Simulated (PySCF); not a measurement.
## Geometry relaxation of CH7GeNSi

CH7GeNSi, computed with PBE0-D3(BJ)/def2-SVP geometry optimisation, gas phase (PySCF 2.14.0).

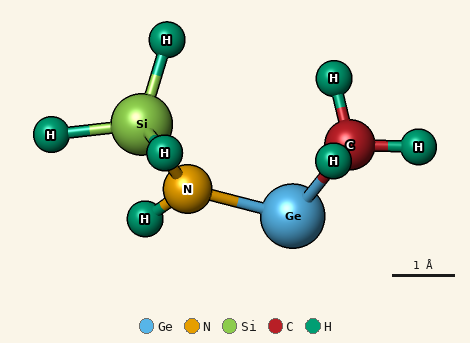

**Figure 1.** The input geometry (ball-and-stick view, seen at a tilt). Sticks mark near contacts.

Summary

```csv
quantity,value
outcome,converged
total energy,−2462.663801 hartree
dipole moment,0.48 D
point group,C1
hardware,"1 CPU thread, shared host"
wall time,21 s
peak memory,0.59 GiB
```

Input
```
{"job": {"xc": "PBE0", "basis": "def2-SVP", "d3": "d3bj", "grid": 2, "kind": "geom", "shake": 0.01}, "charge": 0, "multiplicity": 1}
Ge     0.045367     1.752255    -0.824705
N      0.799032     0.121657    -1.052972
Si     0.691966    -1.412056    -0.251789
C     -1.075207     1.297074     0.779961
H      1.442646     0.099007    -1.842567
H     -0.666297    -1.911762    -0.307136
H      1.630648    -2.311015    -0.958983
H      1.150202    -1.251121     1.147752
H     -0.480281     0.971395     1.628031
H     -1.793707     0.478569     0.553755
H     -1.711681     2.137497     1.138953
```

The first line tells a small driver script what to run in PySCF; the rest is the geometry in Å.

Launch command:
```bash
OMP_NUM_THREADS=1 python <driver script> task.json out
```

Log
```
step   0  E = -2462.66035664  max force = 0.018519
step   1  E = -2462.66355587  max force = 0.003760
step   2  E = -2462.66377184  max force = 0.001274
step   3  E = -2462.66379605  max force = 0.000447
step   4  E = -2462.66380136  max force = 0.000319
optimisation converged
```

Trajectory as extended XYZ (Å, eV, eV/Å), 5 frames, from step=0 to step=4
```
11
Properties=species:S:1:pos:R:3:forces:R:3 step=0 energy=-67012.40160
Ge    0.0454    1.7523   -0.8247   -0.4144   0.6886   0.2326
N     0.7990    0.1217   -1.0530    0.4272  -0.0660  -0.5866
Si    0.6920   -1.4121   -0.2518    0.6561   0.3413   0.1863
C    -1.0752    1.2971    0.7800   -0.9523   0.2108  -0.2810
H     1.4426    0.0990   -1.8426   -0.0401   0.0812   0.0039
H    -0.6663   -1.9118   -0.3071   -0.7943  -0.4660   0.0886
H     1.6306   -2.3110   -0.9590    0.0875  -0.3134  -0.0943
H     1.1502   -1.2511    1.1478   -0.0543  -0.1770   0.3225
H    -0.4803    0.9714    1.6280    0.4394  -0.2305   0.4338
H    -1.7937    0.4786    0.5538    0.2582   0.0588  -0.0399
H    -1.7117    2.1375    1.1389    0.3870  -0.1278  -0.2659
11
Properties=species:S:1:pos:R:3:forces:R:3 step=1 energy=-67012.48866
Ge   -0.0261    1.8157   -0.7398    0.0271  -0.1933  -0.0631
N     0.8527    0.2087   -1.0184   -0.1132   0.1459   0.0778
Si    0.7582   -1.3297   -0.1882   -0.0176  -0.1518   0.0265
C    -1.2135    1.1722    0.7340    0.1530   0.0195   0.1422
H     1.5337    0.2376   -1.7728    0.0422   0.0216  -0.0050
H    -0.6181   -1.9140   -0.2064   -0.0243   0.0489  -0.0462
H     1.6741   -2.2846   -0.8880    0.0149   0.0245   0.0394
H     1.1542   -1.2433    1.2556    0.0323   0.0537  -0.0752
H    -0.6127    0.8158    1.5924   -0.0395   0.0185  -0.0498
H    -1.8631    0.3409    0.4205   -0.0179  -0.0866  -0.0893
H    -1.8572    1.9859    1.0897   -0.0570   0.0992   0.0426
11
Properties=species:S:1:pos:R:3:forces:R:3 step=2 energy=-67012.49453
Ge   -0.0578    1.7937   -0.7687    0.0239  -0.0355  -0.0138
N     0.8446    0.2031   -1.0222    0.0056   0.0609   0.0131
Si    0.7469   -1.3393   -0.2006   -0.0193  -0.0655   0.0335
C    -1.2021    1.1766    0.7493   -0.0116   0.0229   0.0548
H     1.5483    0.2446   -1.7559   -0.0242   0.0064  -0.0236
H    -0.6248   -1.9309   -0.2736   -0.0025   0.0190  -0.0207
H     1.7051   -2.2794   -0.8596    0.0066   0.0053   0.0123
H     1.0974   -1.2297    1.2498    0.0178   0.0049  -0.0062
H    -0.5808    0.8551    1.6044   -0.0032   0.0000  -0.0184
H    -1.8368    0.3207    0.4616    0.0024  -0.0011  -0.0159
H    -1.8578    1.9905    1.0943    0.0044  -0.0174  -0.0150
11
Properties=species:S:1:pos:R:3:forces:R:3 step=3 energy=-67012.49519
Ge   -0.0535    1.7933   -0.7650   -0.0019   0.0026  -0.0103
N     0.8463    0.2039   -1.0204    0.0230   0.0106   0.0060
Si    0.7477   -1.3398   -0.1982   -0.0181  -0.0183   0.0068
C    -1.2022    1.1757    0.7502   -0.0127   0.0070   0.0167
H     1.5423    0.2442   -1.7616   -0.0155   0.0026  -0.0094
H    -0.6283   -1.9206   -0.2719    0.0036   0.0011  -0.0052
H     1.7022   -2.2826   -0.8577    0.0044   0.0000   0.0037
H     1.1063   -1.2283    1.2496    0.0051  -0.0006   0.0012
H    -0.5838    0.8512    1.6054    0.0003  -0.0028   0.0024
H    -1.8346    0.3202    0.4550    0.0070   0.0082  -0.0054
H    -1.8603    1.9880    1.0933    0.0049  -0.0104  -0.0064
11
Properties=species:S:1:pos:R:3:forces:R:3 step=4 energy=-67012.49534
Ge   -0.0533    1.7932   -0.7646   -0.0076   0.0050  -0.0013
N     0.8465    0.2037   -1.0183    0.0164  -0.0075   0.0101
Si    0.7484   -1.3421   -0.1980   -0.0056   0.0106  -0.0048
C    -1.2023    1.1781    0.7520    0.0058  -0.0009  -0.0003
H     1.5373    0.2439   -1.7643   -0.0061  -0.0024  -0.0069
H    -0.6275   -1.9220   -0.2751    0.0011  -0.0044   0.0011
H     1.7047   -2.2833   -0.8572    0.0010  -0.0005  -0.0005
H     1.1087   -1.2319    1.2495   -0.0035  -0.0001   0.0011
H    -0.5854    0.8535    1.6082   -0.0012  -0.0012   0.0026
H    -1.8331    0.3225    0.4541    0.0005   0.0001  -0.0024
H    -1.8620    1.9896    1.0925   -0.0008   0.0013   0.0014
```

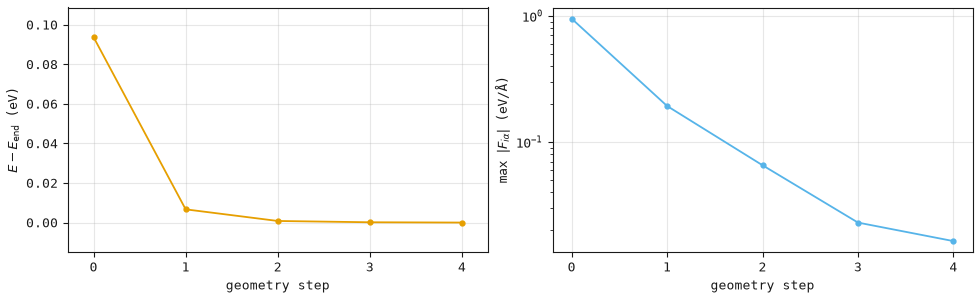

**Figure 2.** Progress of the relaxation, step by step (steps are counted from 0).

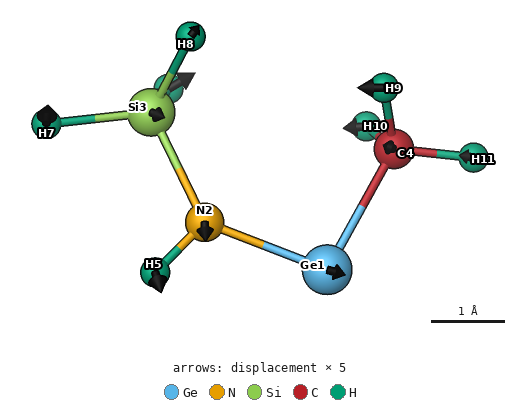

**Figure 3.** The starting structure with the displacements as black arrows, magnified 5 times (ball-and-stick view, seen at a tilt). The two geometries are laid on each other by the best rigid fit. The atom that moves furthest after the best rigid fit is H6 (0.088 Å). Largest moves by element: H 0.088 Å, N 0.060 Å, Ge 0.056 Å, Si 0.049 Å, C 0.042 Å. Distances before and after: Si3–H6 1.448 → 1.495 Å, Ge1–N2 1.811 → 1.844 Å, N2–Si3 1.734 → 1.753 Å, C4–H9 1.086 → 1.104 Å. Among the angles that change: H6–Si3–H8 111.3° → 107.5°, H10–C4–H11 104.6° → 108.2°, Ge1–N2–Si3 135.5° → 132.0°. Over 4 geometry steps the energy falls by 0.094 eV. The largest force component goes from 0.95 to 0.016 eV/Å. (Atoms are counted from 1 in the order of the input.)

Hardware: one thread of Intel Xeon 6975P-C. The machine was shared with other jobs.
